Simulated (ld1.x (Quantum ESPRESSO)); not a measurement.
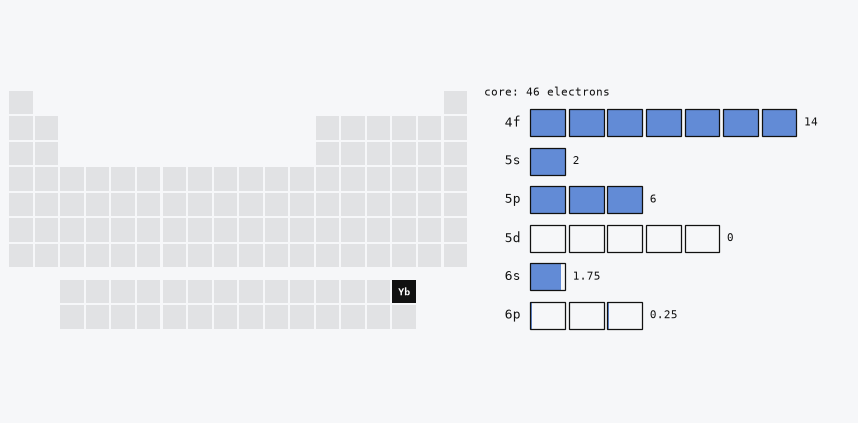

*Left, the place of ytterbium in the periodic table; right, the valence shells of the reference configuration: a box for each of the 2l + 1 orbitals, shaded by the share of the shell that is filled, with the electron count at the right.*

**Pseudopotential generation: Yb (part 1 of 2)**

Ytterbium (Yb, Z = 70), core [Kr] 4d10, reference valence 4f14 5s2 5p6 5d0 6s1.75 6p0.25, valence charge 24. Computed at this level: PAW potential, PBEsol, scalar-relativistic, made with ld1.x (Quantum ESPRESSO) 7.5.

## The input
```
 &input
   title='Yb', zed=70., rel=1, dft='PBESOL', iswitch=3,
   config='[Xe] 4f14 5d0 6s1.75 6p0.25',
   nld=4, rlderiv=2.70, eminld=-6.0, emaxld=5.0, deld=0.02
 /
 &inputp
   pseudotype=3, lpaw=.true., tm=.true., lloc=-1, rcloc=1.55,
   nlcc=.true., new_core_ps=.true.,
   which_augfun='BESSEL', rmatch_augfun=1.15,
   file_pseudopw='Yb.UPF', file_wfcaegen='ae.wfc', file_wfcncgen='nc.wfc', file_beta='beta', file_chi='chi', file_wfcusgen='us.wfc'
 /
8
5S  1  0   2.00   0.00  1.60  2.20  0.0
6S  2  0   1.75   0.00  1.60  2.20  0.0
5P  2  1   6.00   0.00  1.95  2.30  0.0
6P  3  1   0.25   0.00  1.95  2.30  0.0
5D  3  2   0.00   0.00  2.20  2.50  0.0
5D  3  2   0.00   1.95  2.20  2.50  0.0
4F  4  3  14.00   0.00  1.00  1.25  0.0
4F  4  3   0.00   1.15  1.00  1.25  0.0
 &test
   configts(1)='4f14 5s2 5p6 5d0 6s1.75 6p0.25'
 /
```

## Input of the test run
```
 &input
   title='Yb', zed=70., rel=1, dft='PBESOL', iswitch=2,
   config='[Xe] 4f14 5d0 6s1.75 6p0.25'
 /
 &test
   file_pseudo='Yb.UPF', nconf=8,
   configts(1)='4f14 5s2 5p6 5d0 6s1.75 6p0.25',
   configts(2)='4f14 5s2 5p6 5d0 6s2 6p0',
   configts(3)='4f14 5s2 5p6 5d0 6s1 6p0',
   configts(4)='4f14 5s2 5p6 5d0 6s0 6p0',
   configts(5)='4f14 5s2 5p6 5d0 6s0 6p1',
   configts(6)='4f14 5s1 5p6 5d0 6s2 6p0',
   configts(7)='4f14 5s2 5p6 5d0 6s0 6p2',
   configts(8)='4f14 5s2 5p6 5d1 6s1 6p0'
 /
```

Run as:
```bash
ld1.x < Yb.in > Yb.out
```

## Output
```
     Program LD1 v.7.5
     --------------------------- All-electron run ----------------------------

     Yb
     scalar relativistic calculation

     atomic number is 70.00
     dft =PBESOL   lsd =0 sic =0 latt =0  beta=0.20 tr2=1.0E-14
     Exchange-correlation= PBESOL
                           (   1   4  10   8   0   0   0)
     mesh =1269 r(mesh) =  99.63413 a.u. xmin = -7.00 dx = 0.01250
     1 Ry =  13.60569312 eV, c = 137.03599908

     n l     nl                  e(Ry)          e(Ha)          e(eV)
     1 0     1S 1( 2.00)     -4499.7724     -2249.8862    -61222.5217
     2 0     2S 1( 2.00)      -762.4182      -381.2091    -10373.2277
     2 1     2P 1( 6.00)      -671.9853      -335.9927     -9142.8264
     3 0     3S 1( 2.00)      -171.8539       -85.9269     -2338.1908
     3 1     3P 1( 6.00)      -144.5994       -72.2997     -1967.3747
     4 0     4S 1( 2.00)       -33.8119       -16.9060      -460.0344
     4 1     4P 1( 6.00)       -24.8662       -12.4331      -338.3217
     3 2     3D 1(10.00)      -111.4183       -55.7091     -1515.9228
     5 0     5S 1( 2.00)        -4.0720        -2.0360       -55.4024
     5 1     5P 1( 6.00)        -2.0497        -1.0248       -27.8871
     4 2     4D 1(10.00)       -13.0985        -6.5492      -178.2136
     4 3     4F 1(14.00)        -0.2553        -0.1277        -3.4741
     5 2     5D 1( 0.00)        -0.0707        -0.0354        -0.9623
     6 0     6S 1( 1.75)        -0.3072        -0.1536        -4.1793
     6 1     6P 1( 0.25)        -0.0942        -0.0471        -1.2821

     final scf error:  9.8E-15 reached in  39 iterations

     Etot =  -28110.823283 Ry,  -14055.411641 Ha, -382467.235020 eV

     Ekin =   30636.188804 Ry,   15318.094402 Ha,  416826.583325 eV
     Encl =  -69209.599104 Ry,  -34604.799552 Ha, -941644.566574 eV
     Eh   =   11039.364251 Ry,    5519.682125 Ha,  150198.202267 eV
     Exc  =    -576.777233 Ry,    -288.388617 Ha,   -7847.454039 eV

     normalization and overlap integrals

     s(1S/1S) =  1.000000  <r> =   0.0197  <r2> =    0.0005  r(max) =   0.0123
     s(2S/2S) =  1.000000  <r> =   0.0833  <r2> =    0.0082  r(max) =   0.0708
     s(2P/2P) =  1.000000  <r> =   0.0742  <r2> =    0.0067  r(max) =   0.0572
     s(3S/3S) =  1.000000  <r> =   0.2168  <r2> =    0.0537  r(max) =   0.1997
     s(3P/3P) =  1.000000  <r> =   0.2163  <r2> =    0.0542  r(max) =   0.1972
     s(4S/4S) =  1.000000  <r> =   0.4880  <r2> =    0.2689  r(max) =   0.4557
     s(4P/4P) =  1.000000  <r> =   0.5184  <r2> =    0.3059  r(max) =   0.4790
     s(3D/3D) =  1.000000  <r> =   0.1961  <r2> =    0.0451  r(max) =   0.1595
     s(5S/5S) =  1.000000  <r> =   1.2079  <r2> =    1.6460  r(max) =   1.0661
     s(5P/5P) =  1.000000  <r> =   1.4499  <r2> =    2.4039  r(max) =   1.2386
     s(4D/4D) =  1.000000  <r> =   0.5602  <r2> =    0.3646  r(max) =   0.4912
     s(4F/4F) =  1.000001  <r> =   0.7903  <r2> =    0.8817  r(max) =   0.4851
     s(5D/5D) =  1.000000  <r> =   3.6839  <r2> =   18.0304  r(max) =   2.0939
     s(6S/6S) =  1.000000  <r> =   3.8849  <r2> =   17.2434  r(max) =   3.2430
     s(6P/6P) =  1.000000  <r> =   5.7289  <r2> =   38.2028  r(max) =   4.6021

     ------------------------ End of All-electron run ------------------------

     --------------------- Generating PAW atomic setup --------------------

      Generating local potential from pseudized AE potential:
      Matching radius rcloc =   1.5500

      Local pseudo, rcloc= 1.532 Estimated cut-off energy=    10.64 Ry

      Computing core charge for nlcc:

       r > 0.60 : true rho core
      Core charge pseudized with two Bessel functions
      Integrated core pseudo-charge :  26.35
      Wfc-us  5S rcutus= 2.174  Estimated cut-off energy=    11.95 Ry
      Wfc-us  6S rcutus= 2.174  Estimated cut-off energy=    24.35 Ry
      Wfc-us  5P rcutus= 2.285  Estimated cut-off energy=    16.26 Ry
      Wfc-us  6P rcutus= 2.285  Estimated cut-off energy=    29.95 Ry
      Wfc-us  5D rcutus= 2.526  Estimated cut-off energy=    17.54 Ry
      Wfc-us  5D rcutus= 2.526  Estimated cut-off energy=    31.39 Ry
      Wfc-us  4F rcutus= 1.254  Estimated cut-off energy=   101.09 Ry
      Wfc-us  4F rcutus= 1.254  Estimated cut-off energy=   149.11 Ry

     Required augmentation: BESSEL   radius:    1.150000
     Suggested rho cutoff for augmentation: 114.19 Ry

     Estimated PAW energy =-1002.698836 Ryd

     The PAW screened D coefficients
     5.99287     4.87325     0.00000     0.00000     0.00000     0.00000
     0.00000     0.00000
     4.87325     2.96829     0.00000     0.00000     0.00000     0.00000
     0.00000     0.00000
     0.00000     0.00000     0.72179     0.80130     0.00000     0.00000
     0.00000     0.00000
     0.00000     0.00000     0.80130     0.33143     0.00000     0.00000
     0.00000     0.00000
     0.00000     0.00000     0.00000     0.00000     0.05928     0.23813
     0.00000     0.00000
     0.00000     0.00000     0.00000     0.00000     0.23813     0.21991
     0.00000     0.00000
     0.00000     0.00000     0.00000     0.00000     0.00000     0.00000
    -3.16832    -1.79395
     0.00000     0.00000     0.00000     0.00000     0.00000     0.00000
    -1.79395    -1.24673

     The PAW descreened D coefficients (US)
     2.82736    -1.82450     0.00000     0.00000     0.00000     0.00000
     0.00000     0.00000
    -1.82450    -1.66829     0.00000     0.00000     0.00000     0.00000
     0.00000     0.00000
     0.00000     0.00000     4.17637    -1.43588     0.00000     0.00000
     0.00000     0.00000
     0.00000     0.00000    -1.43588    -1.14369     0.00000     0.00000
     0.00000     0.00000
     0.00000     0.00000     0.00000     0.00000     0.90021    -0.44956
     0.00000     0.00000
     0.00000     0.00000     0.00000     0.00000    -0.44956    -3.31165
     0.00000     0.00000
     0.00000     0.00000     0.00000     0.00000     0.00000     0.00000
     4.48768     2.22228
     0.00000     0.00000     0.00000     0.00000     0.00000     0.00000
     2.22228     0.87300

     ------------------- End of pseudopotential generation -------------------

     --------------------------- All-electron run ----------------------------

     Yb
     scalar relativistic calculation

     atomic number is 70.00
     dft = SLA  PW   PSX  PSC   lsd =0 sic =0 latt =0  beta=0.20 tr2=1.0E-14
     Exchange-correlation=  SLA  PW   PSX  PSC
                           (   1   4  10   8   0   0   0)
     mesh =1269 r(mesh) =  99.63413 a.u. xmin = -7.00 dx = 0.01250
     1 Ry =  13.60569312 eV, c = 137.03599908

     n l     nl                  e(Ry)          e(Ha)          e(eV)
     1 0     1S 1( 2.00)     -4499.7724     -2249.8862    -61222.5217
     2 0     2S 1( 2.00)      -762.4182      -381.2091    -10373.2277
     2 1     2P 1( 6.00)      -671.9853      -335.9927     -9142.8264
     3 0     3S 1( 2.00)      -171.8539       -85.9269     -2338.1908
     3 1     3P 1( 6.00)      -144.5994       -72.2997     -1967.3747
     4 0     4S 1( 2.00)       -33.8119       -16.9060      -460.0344
     4 1     4P 1( 6.00)       -24.8662       -12.4331      -338.3217
     3 2     3D 1(10.00)      -111.4183       -55.7091     -1515.9228
     5 0     5S 1( 2.00)        -4.0720        -2.0360       -55.4024
     5 1     5P 1( 6.00)        -2.0497        -1.0248       -27.8871
     4 2     4D 1(10.00)       -13.0985        -6.5492      -178.2136
     4 3     4F 1(14.00)        -0.2553        -0.1277        -3.4741
     5 2     5D 1( 0.00)        -0.0707        -0.0354        -0.9623
     6 0     6S 1( 1.75)        -0.3072        -0.1536        -4.1793
     6 1     6P 1( 0.25)        -0.0942        -0.0471        -1.2821

     final scf error:  9.8E-15 reached in  39 iterations

     Etot =  -28110.823283 Ry,  -14055.411641 Ha, -382467.235020 eV

     Ekin =   30636.188804 Ry,   15318.094402 Ha,  416826.583325 eV
     Encl =  -69209.599104 Ry,  -34604.799552 Ha, -941644.566574 eV
     Eh   =   11039.364251 Ry,    5519.682125 Ha,  150198.202267 eV
     Exc  =    -576.777233 Ry,    -288.388617 Ha,   -7847.454039 eV

     normalization and overlap integrals

     s(1S/1S) =  1.000000  <r> =   0.0197  <r2> =    0.0005  r(max) =   0.0123
     s(2S/2S) =  1.000000  <r> =   0.0833  <r2> =    0.0082  r(max) =   0.0708
     s(2P/2P) =  1.000000  <r> =   0.0742  <r2> =    0.0067  r(max) =   0.0572
     s(3S/3S) =  1.000000  <r> =   0.2168  <r2> =    0.0537  r(max) =   0.1997
     s(3P/3P) =  1.000000  <r> =   0.2163  <r2> =    0.0542  r(max) =   0.1972
     s(4S/4S) =  1.000000  <r> =   0.4880  <r2> =    0.2689  r(max) =   0.4557
     s(4P/4P) =  1.000000  <r> =   0.5184  <r2> =    0.3059  r(max) =   0.4790
     s(3D/3D) =  1.000000  <r> =   0.1961  <r2> =    0.0451  r(max) =   0.1595
     s(5S/5S) =  1.000000  <r> =   1.2079  <r2> =    1.6460  r(max) =   1.0661
     s(5P/5P) =  1.000000  <r> =   1.4499  <r2> =    2.4039  r(max) =   1.2386
     s(4D/4D) =  1.000000  <r> =   0.5602  <r2> =    0.3646  r(max) =   0.4912
     s(4F/4F) =  1.000001  <r> =   0.7903  <r2> =    0.8817  r(max) =   0.4851
     s(5D/5D) =  1.000000  <r> =   3.6839  <r2> =   18.0304  r(max) =   2.0939
     s(6S/6S) =  1.000000  <r> =   3.8849  <r2> =   17.2434  r(max) =   3.2430
     s(6P/6P) =  1.000000  <r> =   5.7289  <r2> =   38.2028  r(max) =   4.6021

     ------------------------ End of All-electron run ------------------------

     Computing logarithmic derivative in   2.70547
     Computing logarithmic derivative in   2.70547
     Computing the partial wave expansion
     R is outside the sphere for l=    0 j= 0.00
     R is outside the sphere for l=    0 j= 0.00
     R is outside the sphere for l=    1 j= 0.00
     R is outside the sphere for l=    1 j= 0.00
     R is outside the sphere for l=    2 j= 0.00
     R is outside the sphere for l=    2 j= 0.00
     R is outside the sphere for l=    3 j= 0.00
     R is outside the sphere for l=    3 j= 0.00

     ---------------------- Testing the pseudopotential ----------------------

     Yb
     scalar relativistic calculation

     atomic number is 70.00   valence charge is 24.00
     dft = SLA  PW   PSX  PSC   lsd =0 sic =0 latt =0  beta=0.20 tr2=1.0E-14
     mesh =1269 r(mesh) =  99.63413 xmin = -7.00 dx = 0.01250

     n l     nl             e AE (Ry)        e PS (Ry)    De AE-PS (Ry)
     4 3     4F   1(14.00)       -0.25534       -0.25562        0.00028
     1 0     5S   1( 2.00)       -4.07200       -4.07224        0.00024
     2 1     5P   1( 6.00)       -2.04966       -2.04987        0.00021
     3 2     5D   1( 0.00)       -0.07073       -0.07083        0.00010
     2 0     6S   1( 1.75)       -0.30717       -0.30726        0.00009
     3 1     6P   1( 0.25)       -0.09423       -0.09428        0.00005

     eps = 6.3E-15  iter = 15

     Etot =  -28110.823283 Ry,  -14055.411641 Ha, -382467.235020 eV
     Etotps = -1002.698780 Ry,    -501.349390 Ha,  -13642.411891 eV

     Ekin =     893.013114 Ry,     446.506557 Ha,   12150.062388 eV
     Encl =   -1797.964966 Ry,    -898.982483 Ha,  -24462.559573 eV
     Ehrt =     479.029948 Ry,     239.514974 Ha,    6517.534471 eV
     Ecxc =    -576.776876 Ry,    -288.388438 Ha,   -7847.449176 eV
     (Ecc =    -110.077586 Ry,     -55.038793 Ha,   -1497.681848 eV)

     ---------------------- End of pseudopotential test ----------------------
```

## Output of the test run (extracts)
```
     ---------------------- Testing the pseudopotential ----------------------

     Yb
     scalar relativistic calculation

     atomic number is 70.00   valence charge is 24.00
     dft =SLA  PW   PSX  PSC   lsd =0 sic =0 latt =0  beta=0.20 tr2=1.0E-14
     mesh =1269 r(mesh) =  99.63413 xmin = -7.00 dx = 0.01250

     n l     nl             e AE (Ry)        e PS (Ry)    De AE-PS (Ry)
     4 3     4F   1(14.00)       -0.25534       -0.25562        0.00028
     1 0     5S   1( 2.00)       -4.07200       -4.07224        0.00024
     2 1     5P   1( 6.00)       -2.04966       -2.04987        0.00021
     3 2     5D   1( 0.00)       -0.07073       -0.07083        0.00010
     2 0     6S   1( 1.75)       -0.30717       -0.30726        0.00009
     3 1     6P   1( 0.25)       -0.09423       -0.09428        0.00005

     eps = 6.9E-15  iter = 15

     Etot =  -28110.823283 Ry,  -14055.411641 Ha, -382467.235020 eV
     Etotps = -1002.698780 Ry,    -501.349390 Ha,  -13642.411894 eV

     Ekin =     893.013114 Ry,     446.506557 Ha,   12150.062382 eV
     Encl =   -1797.964966 Ry,    -898.982483 Ha,  -24462.559572 eV
     Ehrt =     479.029948 Ry,     239.514974 Ha,    6517.534472 eV
     Ecxc =    -576.776876 Ry,    -288.388438 Ha,   -7847.449176 eV
     (Ecc =    -110.077586 Ry,     -55.038793 Ha,   -1497.681848 eV)

     ---------------------- End of pseudopotential test ----------------------

     ---------------------- Testing the pseudopotential ----------------------

     Yb
     scalar relativistic calculation

     atomic number is 70.00   valence charge is 24.00
     dft =SLA  PW   PSX  PSC   lsd =0 sic =0 latt =0  beta=0.20 tr2=1.0E-14
     mesh =1269 r(mesh) =  99.63413 xmin = -7.00 dx = 0.01250

     n l     nl             e AE (Ry)        e PS (Ry)    De AE-PS (Ry)
     4 3     4F   1(14.00)       -0.22488       -0.22513        0.00025
     1 0     5S   1( 2.00)       -4.04038       -4.04057        0.00019
     2 1     5P   1( 6.00)       -2.01824       -2.01842        0.00018
     3 2     5D   1( 0.00)       -0.04986       -0.04997        0.00011
     2 0     6S   1( 2.00)       -0.28930       -0.28941        0.00010
     3 1     6P   1( 0.00)       -0.07968       -0.07975        0.00007

     eps = 2.8E-15  iter = 13

     Etot =  -28110.876065 Ry,  -14055.438033 Ha, -382467.953163 eV
     Etotps = -1002.751585 Ry,    -501.375793 Ha,  -13643.130351 eV
     dEtot_ae =      -0.052783 Ry
     dEtot_ps =      -0.052806 Ry,   Delta E=       0.000023 Ry

     Ekin =     893.056867 Ry,     446.528434 Ha,   12150.657675 eV
     Encl =   -1798.760129 Ry,    -899.380064 Ha,  -24473.378316 eV
     Ehrt =     479.753263 Ry,     239.876631 Ha,    6527.375669 eV
     Ecxc =    -576.801586 Ry,    -288.400793 Ha,   -7847.785379 eV
     (Ecc =    -110.077586 Ry,     -55.038793 Ha,   -1497.681848 eV)

     ---------------------- End of pseudopotential test ----------------------

     ---------------------- Testing the pseudopotential ----------------------

     Yb
     scalar relativistic calculation

     atomic number is 70.00   valence charge is 24.00
     dft =SLA  PW   PSX  PSC   lsd =0 sic =0 latt =0  beta=0.20 tr2=1.0E-14
     mesh =1269 r(mesh) =  99.63413 xmin = -7.00 dx = 0.01250

     n l     nl             e AE (Ry)        e PS (Ry)    De AE-PS (Ry)
     4 3     4F   1(14.00)       -0.72019       -0.72164        0.00145
     1 0     5S   1( 2.00)       -4.54179       -4.54230        0.00051
     2 1     5P   1( 6.00)       -2.51872       -2.51915        0.00043
     3 2     5D   1( 0.00)       -0.47562       -0.47568        0.00006
     2 0     6S   1( 1.00)       -0.68059       -0.68050       -0.00009
     3 1     6P   1( 0.00)       -0.40311       -0.40296       -0.00015

     eps = 4.9E-15  iter = 17

     Etot =  -28110.395071 Ry,  -14055.197535 Ha, -382461.408896 eV
     Etotps = -1002.270372 Ry,    -501.135186 Ha,  -13636.583107 eV
     dEtot_ae =       0.428212 Ry
     dEtot_ps =       0.428408 Ry,   Delta E=      -0.000196 Ry

     Ekin =     892.507258 Ry,     446.253629 Ha,   12143.179858 eV
     Encl =   -1786.386100 Ry,    -893.193050 Ha,  -24305.021073 eV
     Ehrt =     468.112477 Ry,     234.056239 Ha,    6368.994716 eV
     Ecxc =    -576.504007 Ry,    -288.252004 Ha,   -7843.736608 eV
     (Ecc =    -110.077586 Ry,     -55.038793 Ha,   -1497.681848 eV)

     ---------------------- End of pseudopotential test ----------------------

     ---------------------- Testing the pseudopotential ----------------------

     Yb
     scalar relativistic calculation

     atomic number is 70.00   valence charge is 24.00
     dft =SLA  PW   PSX  PSC   lsd =0 sic =0 latt =0  beta=0.20 tr2=1.0E-14
     mesh =1269 r(mesh) =  99.63413 xmin = -7.00 dx = 0.01250

     n l     nl             e AE (Ry)        e PS (Ry)    De AE-PS (Ry)
     4 3     4F   1(14.00)       -1.29810       -1.29997        0.00187
     1 0     5S   1( 2.00)       -5.12795       -5.12912        0.00117
     2 1     5P   1( 6.00)       -3.10080       -3.10170        0.00090
     3 2     5D   1( 0.00)       -0.97780       -0.97802        0.00022
     2 0     6S   1( 0.00)       -1.10689       -1.10708        0.00019
     3 1     6P   1( 0.00)       -0.75592       -0.75598        0.00006

     eps = 3.2E-15  iter = 13

     Etot =  -28109.503842 Ry,  -14054.751921 Ha, -382449.283110 eV
     Etotps = -1001.378799 Ry,    -500.689399 Ha,  -13624.452635 eV
     dEtot_ae =       1.319441 Ry
     dEtot_ps =       1.319981 Ry,   Delta E=      -0.000540 Ry

     Ekin =     891.670270 Ry,     445.835135 Ha,   12131.792058 eV
     Encl =   -1771.873097 Ry,    -885.936548 Ha,  -24107.561610 eV
     Ehrt =     455.039072 Ry,     227.519536 Ha,    6191.121976 eV
     Ecxc =    -576.215044 Ry,    -288.107522 Ha,   -7839.805058 eV
     (Ecc =    -110.077586 Ry,     -55.038793 Ha,   -1497.681848 eV)

     ---------------------- End of pseudopotential test ----------------------
```

(Continued in part 2.) Outcome of the run: generated, but the overlap operator is not positive, so unusable.

The calculation behind this took 3.7 s of wall time on one thread (processor not recorded).
